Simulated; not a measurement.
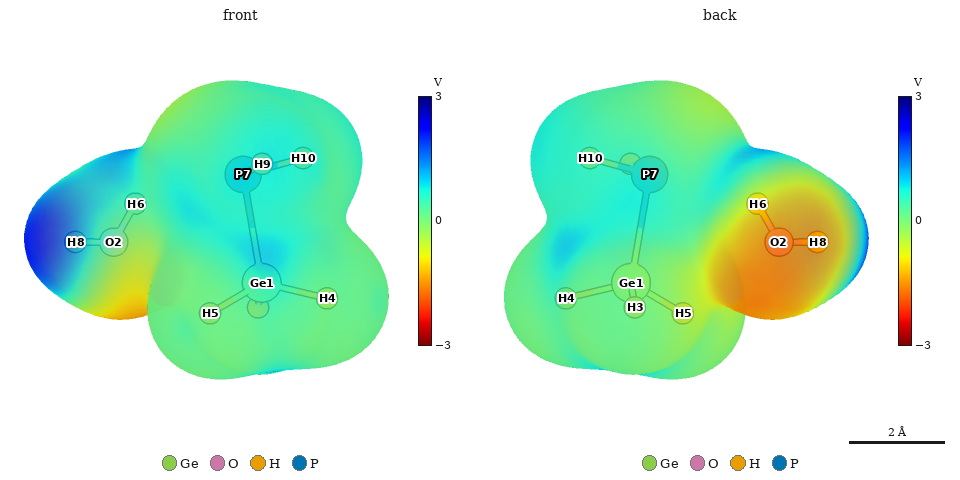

The picture shows: GeH₅P···H₂O. The electrostatic potential painted on the density surface at 0.002 e/bohr³, seen from the front and from behind; red is negative and blue positive.

The product side of a reaction path; geometry: PBE0-D4/def2-TZVP.

Theory: RKS PBE0-D4/def2-TZVPP.

Input file:

```
crystal:
  periodic: [false, false, false]
  atoms:
    - {symbol: Ge, position_ang: [-0.927737, -0.951045, -0.015966]}
    - {symbol: O, position_ang: [2.491941, -0.063457, -0.106611]}
    - {symbol: H, position_ang: [-0.165145, -1.733842, 1.057967]}
    - {symbol: H, position_ang: [-2.425830, -1.297320, 0.054775]}
    - {symbol: H, position_ang: [-0.392030, -1.295390, -1.411394]}
    - {symbol: H, position_ang: [1.978595, 0.729828, 0.083638]}
    - {symbol: P, position_ang: [-0.557197, 1.315160, 0.343289]}
    - {symbol: H, position_ang: [2.953207, 0.126572, -0.926399]}
    - {symbol: H, position_ang: [-1.557608, 1.756577, -0.560413]}
    - {symbol: H, position_ang: [-1.398095, 1.413018, 1.481112]}
basis:
  gaussian: {orbitals: def2-TZVPP}
hamiltonian: {xc: pbe0, dispersion: d4}
output: {orbitals: {seedname: orbitals}}
```

Command:

```sh
dft run in.yaml --threads 4 --pin off --events-out ev --progress --plain --max-ram 9574MiB
```

Which sites attract a positive test charge, and which a negative one?

Answer. A positive charge is drawn to the negative regions and a negative charge to the positive ones. The most negative region (about −1.7 V, or −39 kcal/mol for a unit charge) lies over O2, the most positive (about +2.2 V, or +51 kcal/mol for a unit charge) over H8. O2 is a likely acceptor of a hydrogen bond.

The PBE0-D4/def2-TZVPP run behind this (10 atoms in its input) took 2 s of wall time on 4 threads of Arm Neoverse V2. The host was shared, and the program was a development build.
